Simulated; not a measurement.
C3H5N: nudged elastic band

System: C3H5N.
Method: RKS B3LYP-D4/def2-SVP.

It belongs to a series of runs on one base structure; here: band between the two ends. Figures and captions count atoms from 1; the log counts them from 0 in places.

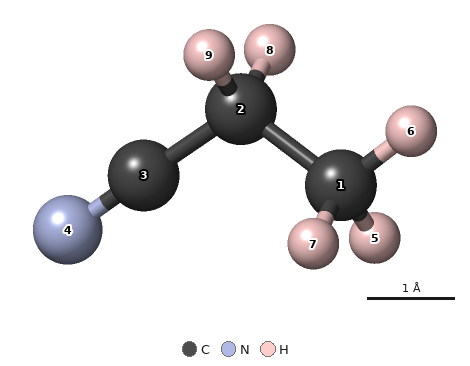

The starting structure (ball-and-stick view, seen at a tilt; atoms are numbered from 1 in the order of the input).

## The input
```yaml
crystal:
  periodic: [false, false, false]
  atoms:
    - { symbol: C, position_ang: [-0.400549, 0.829297, -0.442906] }
    - { symbol: C, position_ang: [-0.105026, -0.326697, 0.52384] }
    - { symbol: C, position_ang: [1.000183, -1.178284, 0.076729] }
    - { symbol: "N", position_ang: [1.8778, -1.83622, -0.296144] }
    - { symbol: H, position_ang: [-0.679852, 0.451712, -1.437755] }
    - { symbol: H, position_ang: [-1.233029, 1.436885, -0.057927] }
    - { symbol: H, position_ang: [0.477409, 1.481825, -0.560372] }
    - { symbol: H, position_ang: [-0.996038, -0.964023, 0.651807] }
    - { symbol: H, position_ang: [0.147402, 0.059204, 1.525728] }
basis:
  gaussian: { orbitals: def2-SVP }
hamiltonian:
  xc: b3lyp
  dispersion: d4
neb:
  order_check: false
  images: 6
  f_tol: 0.05
  max_iterations: 60
  initial_path: idpp
  climbing: false
  final_atoms:
    - { symbol: C, position_ang: [-0.39595553, 0.834848, -0.4367296] }
    - { symbol: C, position_ang: [-0.20386431, -0.44403885, 0.39134013] }
    - { symbol: C, position_ang: [1.14161601, -1.01060942, 0.26558678] }
    - { symbol: "N", position_ang: [2.21172512, -1.43940943, 0.15149221] }
    - { symbol: H, position_ang: [-1.41712143, 1.22082863, -0.29981767] }
    - { symbol: H, position_ang: [0.31320297, 1.61695047, -0.12720136] }
    - { symbol: H, position_ang: [-0.24143079, 0.63951258, -1.50835838] }
    - { symbol: H, position_ang: [-0.92879219, -1.21737863, 0.08637291] }
    - { symbol: H, position_ang: [-0.39107985, -0.24700436, 1.46031497] }
```

Hardware: 1 thread of Arm Neoverse V2, 24 GiB of memory available, shared host.

Launched with:
```bash
dft run input.yaml --threads 1 --pin off --max-ram 2048MiB --backend cpu --events-out ev --progress --plain --runs-dir out
```

## Output
```
Engine: dft, aarch64-unknown-linux-gnu
Functional definition: B3LYP
  parameter a0 = 0.2
  parameter ax = 0.72
  parameter ac = 0.81
  exchange = (1 - a0 - ax)*slater_x + ax*b88_x + a0*exact_x
  correlation = (1 - ac)*vwn_rpa_c + ac*lyp_c
928 factors; integrals over basis functions are off by at most 3.5e-4 eV
mean field evaluation 1: about -4672.2401 eV, gradient 5.2e1 eV
mean field evaluation 2: about -4667.0779 eV, gradient 7.1e1 eV
mean field evaluation 4: about -4678.7004 eV, gradient 3.0e0 eV
mean field evaluation 8: about -4678.7202 eV, gradient 4.3e-2 eV
mean field -4678.72021452 eV, -171.9397965333 hartree, gradient 6.6e-5 eV, S^2 0.000000; 0 other end points of the search recorded, 0 dependent functions left out
the calculation of the forces begins
reference -4678.72042560 eV, -171.9398042903 hartree; 15, 15 occupied and 66, 66 virtual orbitals, 928 factors
928 factors; integrals over basis functions are off by at most 6.6e-4 eV
mean field evaluation 16: about -4667.0761 eV, gradient 7.1e1 eV
mean field -4678.72020856 eV, -171.9397963141 hartree, gradient 7.0e-5 eV, S^2 0.000000; 0 other end points of the search recorded, 0 dependent functions left out
[... from here on the field's lines of each further geometry are left out, up to the last ...]
NEB iter   1: max|band force component| = 6.554e-1 eV/Å  barrier→ = 0.1546 eV  barrier← = 0.1546 eV  Δτ_max = 0.0585 Å  (187 SCF iters)
NEB iter   2: max|band force component| = 3.304e-1 eV/Å  barrier→ = 0.1308 eV  barrier← = 0.1308 eV  Δτ_max = 0.0087 Å  (147 SCF iters)
the calculation of the forces begins
reference -4678.69657582 eV, -171.9389278271 hartree; 15, 15 occupied and 66, 66 virtual orbitals, 928 factors
928 factors; integrals over basis functions are off by at most 3.5e-4 eV
mean field evaluation 256: about -4678.5952 eV, gradient 1.7e-1 eV
mean field -4678.59317448 eV, -171.9351278978 hartree, gradient 2.1e-5 eV, S^2 0.000000; 1 other end points of the search recorded, 0 dependent functions left out
the calculation of the forces begins
reference -4678.59338552 eV, -171.9351356534 hartree; 15, 15 occupied and 66, 66 virtual orbitals, 928 factors
NEB iter   3: max|band force component| = 4.457e-2 eV/Å  barrier→ = 0.1278 eV  barrier← = 0.1278 eV  Δτ_max = 0.0000 Å  (298 SCF iters)
```

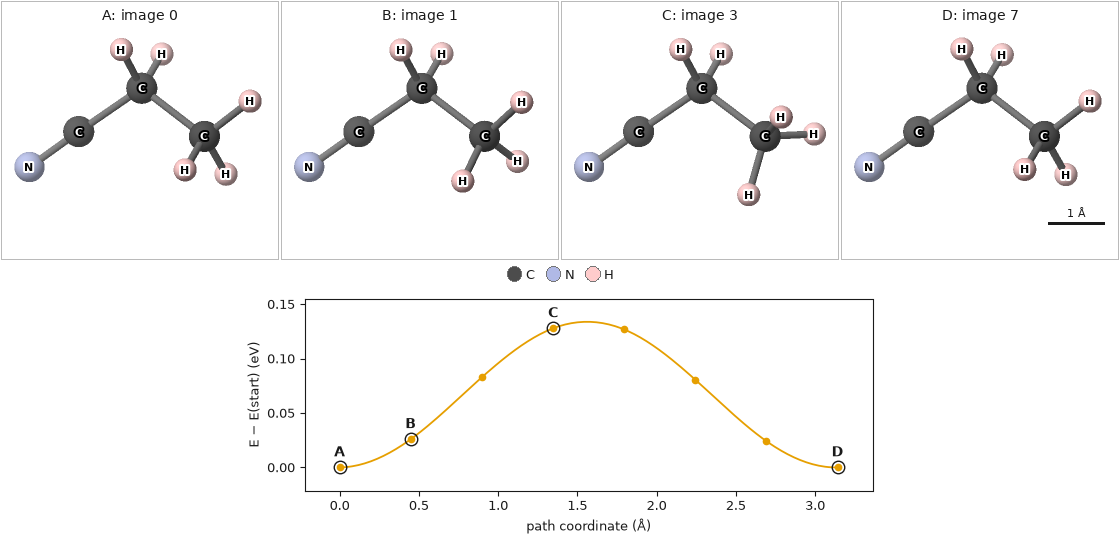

Images of the last band (counted from 0; ball-and-stick, seen at a tilt) above the energy along the path; the line is a cubic interpolation that uses the forces. The highest image is number 3, 0.128 eV above the start and 0.128 eV above the end; start and end have the same energy. The path is 3.14 Å long. The band converged in 3 iterations.

```
Total energy: -4678.79565150 eV, -171.9425687910 hartree
Atom 0 at    -0.438930     0.786860    -0.503519 Å, force    -0.004278     0.015681    -0.011875 eV/Å
Atom 1 at    -0.175092    -0.415532     0.436412 Å, force     0.022465    -0.032138     0.034353 eV/Å
Atom 2 at     1.179181    -0.962523     0.323908 Å, force    -0.026297     0.007335    -0.026894 eV/Å
Atom 3 at     2.258462    -1.371065     0.222568 Å, force     0.010454    -0.017713    -0.001641 eV/Å
Atom 4 at    -1.160209     0.524916    -1.290625 Å, force     0.021101    -0.012982    -0.017338 eV/Å
Atom 5 at    -0.848471     1.638724     0.057571 Å, force    -0.024908    -0.005980    -0.004565 eV/Å
Atom 6 at     0.484343     1.123391    -0.995126 Å, force     0.002730     0.021550     0.015540 eV/Å
Atom 7 at    -0.883941    -1.236625     0.240584 Å, force    -0.010930     0.011156     0.009108 eV/Å
Atom 8 at    -0.327043    -0.134447     1.491227 Å, force     0.009662     0.013091     0.003312 eV/Å
Dipole moment:    -0.735890     0.325413     0.034101 e Å
this run last wrote the band of iteration 3 to [file]
```

## The last band as extended XYZ (Å, eV, eV/Å)
```
9
Properties=species:S:1:pos:R:3:forces:R:3 image=0 energy=-4678.92324
C    -0.4005    0.8293   -0.4429   -0.0004   0.0003   0.0007
C    -0.1050   -0.3267    0.5238   -0.0017   0.0050  -0.0014
C     1.0002   -1.1783    0.0767    0.0096  -0.0052  -0.0022
N     1.8778   -1.8362   -0.2961   -0.0054   0.0014   0.0002
H    -0.6799    0.4517   -1.4378    0.0004  -0.0005  -0.0012
H    -1.2330    1.4369   -0.0579   -0.0019  -0.0002  -0.0001
H     0.4774    1.4818   -0.5604    0.0006  -0.0014   0.0014
H    -0.9960   -0.9640    0.6518   -0.0004  -0.0006   0.0005
H     0.1474    0.0592    1.5257   -0.0008   0.0011   0.0021
9
Properties=species:S:1:pos:R:3:forces:R:3 image=1 energy=-4678.89731
C    -0.4163    0.8140   -0.4625   -0.0055   0.0117  -0.0085
C    -0.1359   -0.3560    0.4951    0.0236  -0.0073   0.0272
C     1.0711   -1.1110    0.1478   -0.0350  -0.0219  -0.0284
N     2.0372   -1.6843   -0.1349   -0.0024  -0.0117  -0.0123
H    -0.8542    0.4600   -1.4075    0.0483  -0.0135  -0.0184
H    -1.1230    1.5184    0.0004   -0.0413  -0.0242  -0.0224
H     0.5069    1.3621   -0.7008   -0.0076   0.0317   0.0377
H    -0.9865   -1.0577    0.5170   -0.0052   0.0189   0.0224
H    -0.0110    0.0082    1.5283    0.0250   0.0163   0.0025
9
Properties=species:S:1:pos:R:3:forces:R:3 image=2 energy=-4678.84037
C    -0.4294    0.8003   -0.4835   -0.0065   0.0154  -0.0109
C    -0.1588   -0.3866    0.4658    0.0279  -0.0170   0.0408
C     1.1315   -1.0398    0.2313   -0.0404  -0.0192  -0.0443
N     2.1643   -1.5284    0.0403    0.0030  -0.0196  -0.0116
H    -1.0160    0.4869   -1.3592    0.0537  -0.0236  -0.0314
H    -0.9934    1.5867    0.0383   -0.0566  -0.0227  -0.0192
H     0.5083    1.2430   -0.8479    0.0024   0.0421   0.0439
H    -0.9489   -1.1509    0.3798   -0.0134   0.0228   0.0269
H    -0.1694   -0.0576    1.5179    0.0298   0.0218   0.0058
9
Properties=species:S:1:pos:R:3:forces:R:3 image=3 energy=-4678.79544
C    -0.4389    0.7869   -0.5035   -0.0043   0.0157  -0.0119
C    -0.1751   -0.4155    0.4364    0.0225  -0.0321   0.0344
C     1.1792   -0.9625    0.3239   -0.0263   0.0073  -0.0269
N     2.2585   -1.3711    0.2226    0.0105  -0.0177  -0.0016
H    -1.1602    0.5249   -1.2906    0.0211  -0.0130  -0.0173
H    -0.8485    1.6387    0.0576   -0.0249  -0.0060  -0.0046
H     0.4843    1.1234   -0.9951    0.0027   0.0215   0.0155
H    -0.8839   -1.2366    0.2406   -0.0109   0.0112   0.0091
H    -0.3270   -0.1344    1.4912    0.0097   0.0131   0.0033
9
Properties=species:S:1:pos:R:3:forces:R:3 image=4 energy=-4678.79649
C    -0.4451    0.7712   -0.5219   -0.0041   0.0155  -0.0115
C    -0.1857   -0.4422    0.4049    0.0163  -0.0473   0.0157
C     1.2121   -0.8800    0.4213   -0.0139   0.0391   0.0110
N     2.3221   -1.2115    0.4112    0.0148  -0.0071   0.0107
H    -1.2844    0.5701   -1.2025   -0.0196   0.0117   0.0164
H    -0.6925    1.6702    0.0604    0.0309   0.0071   0.0061
H     0.4355    1.0034   -1.1367   -0.0107  -0.0117  -0.0238
H    -0.7958   -1.3088    0.1024    0.0038  -0.0040  -0.0169
H    -0.4778   -0.2187    1.4440   -0.0175  -0.0032  -0.0076
9
Properties=species:S:1:pos:R:3:forces:R:3 image=5 energy=-4678.84271
C    -0.4483    0.7526   -0.5397   -0.0063   0.0146  -0.0100
C    -0.1914   -0.4682    0.3692    0.0143  -0.0507  -0.0009
C     1.2286   -0.7963    0.5188   -0.0124   0.0524   0.0416
N     2.3559   -1.0476    0.6085    0.0127   0.0040   0.0157
H    -1.3864    0.6226   -1.0983   -0.0351   0.0312   0.0441
H    -0.5288    1.6789    0.0473    0.0665   0.0069   0.0044
H     0.3632    0.8859   -1.2690   -0.0280  -0.0322  -0.0441
H    -0.6919   -1.3659   -0.0293    0.0173  -0.0103  -0.0319
H    -0.6126   -0.3084    1.3756   -0.0290  -0.0159  -0.0189
9
Properties=species:S:1:pos:R:3:forces:R:3 image=6 energy=-4678.89918
C    -0.4488    0.7320   -0.5592   -0.0052   0.0112  -0.0072
C    -0.1917   -0.4959    0.3297    0.0130  -0.0341  -0.0062
C     1.2288   -0.7158    0.6146   -0.0134   0.0338   0.0391
N     2.3577   -0.8796    0.8161    0.0062   0.0080   0.0100
H    -1.4626    0.6840   -0.9833   -0.0192   0.0280   0.0385
H    -0.3610    1.6659    0.0155    0.0517  -0.0012  -0.0041
H     0.2688    0.7768   -1.3914   -0.0302  -0.0244  -0.0290
H    -0.5778   -1.4107   -0.1496    0.0154  -0.0068  -0.0239
H    -0.7251   -0.4031    1.2907   -0.0183  -0.0145  -0.0173
9
Properties=species:S:1:pos:R:3:forces:R:3 image=7 energy=-4678.92323
C    -0.4413    0.7591   -0.5232   -0.0001   0.0003   0.0000
C    -0.1984   -0.4880    0.3393    0.0000  -0.0002   0.0002
C     1.2238   -0.7931    0.5166   -0.0004   0.0000  -0.0001
N     2.3539   -1.0139    0.6437    0.0007  -0.0007  -0.0012
H    -1.5215    0.9461   -0.6169    0.0005  -0.0012  -0.0010
H     0.0254    1.6482   -0.0737   -0.0015   0.0001   0.0002
H    -0.0245    0.6292   -1.5331    0.0014   0.0005   0.0013
H    -0.6828   -1.3715   -0.1092   -0.0006   0.0007   0.0013
H    -0.6462   -0.3624    1.3395    0.0001   0.0004  -0.0006
```

## Results in brief

| quantity | value |
| --- | --- |
| outcome | converged |
| highest image above the start | 0.128 eV |
| highest image above the end | 0.128 eV |
| wall time | 50 s |
| peak memory | 0.15 GiB |

## Notes

Whether the highest image is a saddle point, and of what order, was not checked.
